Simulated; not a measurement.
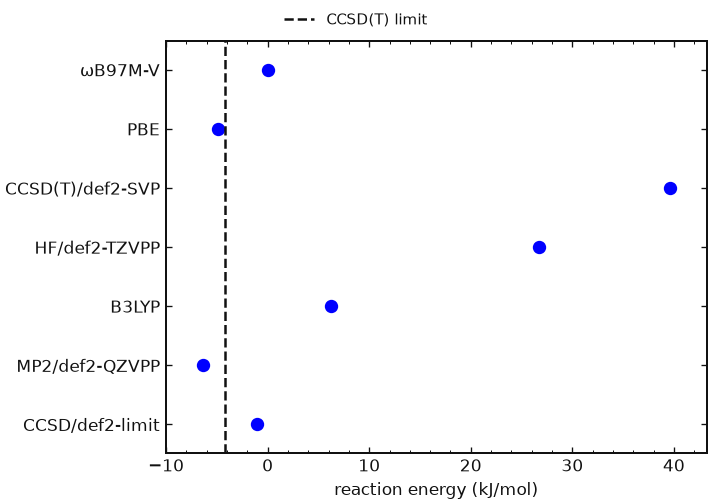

Electronic reaction energy of CH₅BOSi ([SiH3]C1BO1) → CH₅BOSi (O[SiH]1BC1) (SMILES in brackets) at several levels (functionals in def2-TZVPP unless a basis is named), isolated molecules at PBE0-D4 triple-zeta geometries, minima by their frequencies, no zero-point or thermal terms. The line is frozen-core CCSD(T) at the basis limit (MP2 extrapolated from triple and quadruple zeta, plus CCSD(T) less MP2 in a smaller set). No dispersion term is added to PBE and B3LYP. The distance of CCSD(T)/def2-SVP and MP2/def2-QZVPP to the limit includes basis error. The limit lies 5.5 kJ/mol from CCSD(T)/def2-TZVPP, so the line itself is uncertain by a part of that.

> What do zero-point energy and temperature add?

Zero-point change 8.8 kJ/mol; at 298.15 K and 1 bar the CCSD(T) limit plus thermal terms gives an enthalpy of reaction of 5.1 and a free energy of 5.3 kJ/mol (harmonic PBE0-D4 modes, ideal gas).

> What range do the values span, the line included?

From −6.4 kJ/mol (MP2/def2-QZVPP) to 39.6 kJ/mol (CCSD(T)/def2-SVP).
